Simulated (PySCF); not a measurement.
# H₂O: a changed input and its effect

System: H₂O.
Method of the first run: RKS PBE-D4/def2-TZVPP, density fitting (PySCF 2.14.0).

The geometry comes from this level: PBE0-D4/def2-TZVP. Text and figures count atoms from 1; the logs count them from 0 in places.

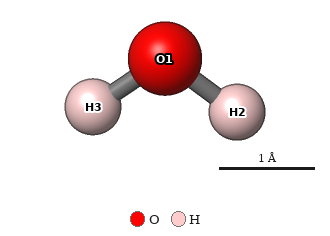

Fig. 1: The structure as given in the input (ball-and-stick view, seen at a tilt; atoms are numbered from 1 in the order of the input).

Input, the first run:
```python
import json, numpy as np
from pyscf import gto, scf, dft, mp, cc
EV, BOHR = 27.211386245988, 0.529177210903
mol = gto.M(atom="""
O 0.950562 0.334892 -0.191345
H 1.214406 0.520050 0.712529
H 0.743500 1.191619 -0.570866
""", basis="def2-tzvpp", charge=0, spin=0, max_memory=7225, verbose=0)
def mean_field(mol, dm=None):
    mf = dft.RKS(mol, xc="pbe").density_fit()
    mf.conv_tol = 1e-9; mf.grids.level = 4
    mf.kernel(dm0=dm)
    if not mf.converged: mf = mf.newton().run(mf.mo_coeff, mf.mo_occ)
    assert mf.converged
    return mf
def d4(mol):
    from pyscf.dispersion.dftd4 import DFTD4Dispersion
    real = gto.M(atom=[(mol.atom_pure_symbol(i), mol.atom_coord(i)) for i in range(3)], unit='B', charge=mol.charge, spin=None, basis='def2-svp', verbose=0)
    r = DFTD4Dispersion(real, xc="pbe", atm=True).get_dispersion(grad=True); return r["energy"], r["gradient"]
def energy_and_gradient(mol, dm=None):
    mf = mean_field(mol, dm); e, g = d4(mol)
    return mf, (mf.e_tot + e) * EV, (mf.nuc_grad_method().kernel()[:3] + g) * EV / BOHR
out = {}
mf = mean_field(mol); e = d4(mol)[0]
out.update(energy=(mf.e_tot + e) * EV, converged=True, dispersion=e * EV)
out['s2'] = mf.spin_square()[0]; out['nelec'] = mol.nelec
print(f"Total energy {out['energy']:.6f} eV, <S^2> {out['s2']:.4f}")
json.dump(out, open("out.json", "w"), default=float)
```

Command:
```bash
OMP_NUM_THREADS=4 python run.py
```

Hardware: 4 threads of Oxide Virtual Turin-like, 27 GiB of memory available, shared host.

Output (the first run):
```
Total energy -2078.417196 eV, <S^2> 0.0000
```

The input of the second run differs as follows (lines with − go, lines with + come):
```diff
-    mf = dft.RKS(mol, xc="pbe").density_fit()
+    mf = dft.RKS(mol, xc="pbe0").density_fit()
-    r = DFTD4Dispersion(real, xc="pbe", atm=True).get_dispersion(grad=True); return r["energy"], r["gradient"]
+    r = DFTD4Dispersion(real, xc="pbe0", atm=True).get_dispersion(grad=True); return r["energy"], r["gradient"]
```

What does this change do to the results?

The total energies belong to different models, so their difference says nothing on which is more stable or more accurate. The functional changes from PBE to PBE0.

Output (the second run):
```
Total energy -2078.432891 eV, <S^2> 0.0000
```

The two runs side by side:

```tsv
quantity	the first run	the second run
outcome	converged	converged
total energy (hartree)	−76.380423	−76.381000
basis functions	59	59
wall time (shared host)	2.5 s	2.4 s
```
